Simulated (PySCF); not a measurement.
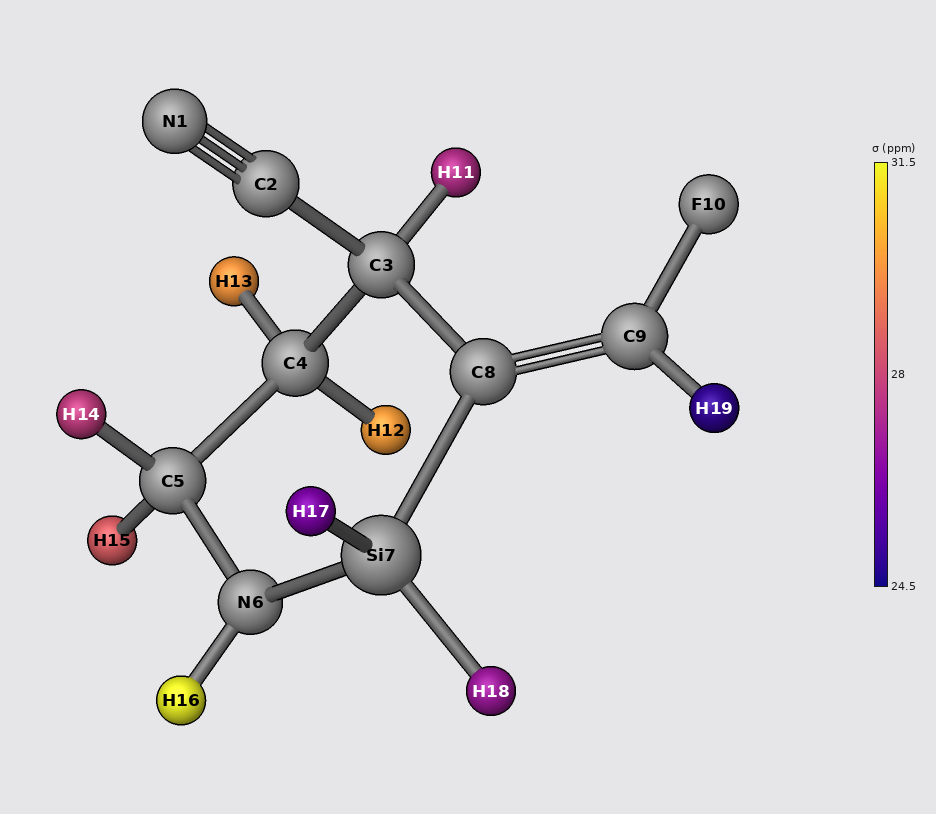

Atoms are coloured by their isotropic NMR shieldings (H only, the others grey). The geometry was computed by an optimisation with GFN2-xTB. No frequency run is at hand to confirm it as a minimum. Properties computed with GIAO PBE0/pcSseg-1 NMR shielding, non-relativistic, gas phase (PySCF 2.14.0).

Give the isotropic NMR shieldings of the H atoms atom by atom.

```
atom  σ (ppm)
 H11    27.45
 H12    29.96
 H13    29.83
 H14    27.78
 H15    28.59
 H16    31.42
 H17    26.23
 H18    26.88
 H19    24.95
```

The geometry is semi-empirical. Around Si such bond lengths and angles can be off by a tenth of an ångström or more and by several degrees, and values that hang on the shape move with them.

The PBE0/pcSseg-1 NMR shielding run behind this (19 atoms in its input) needed 86 s of wall time on one thread of Arm Neoverse N1, with a peak memory of 1.1 GiB. The host was shared with other jobs.
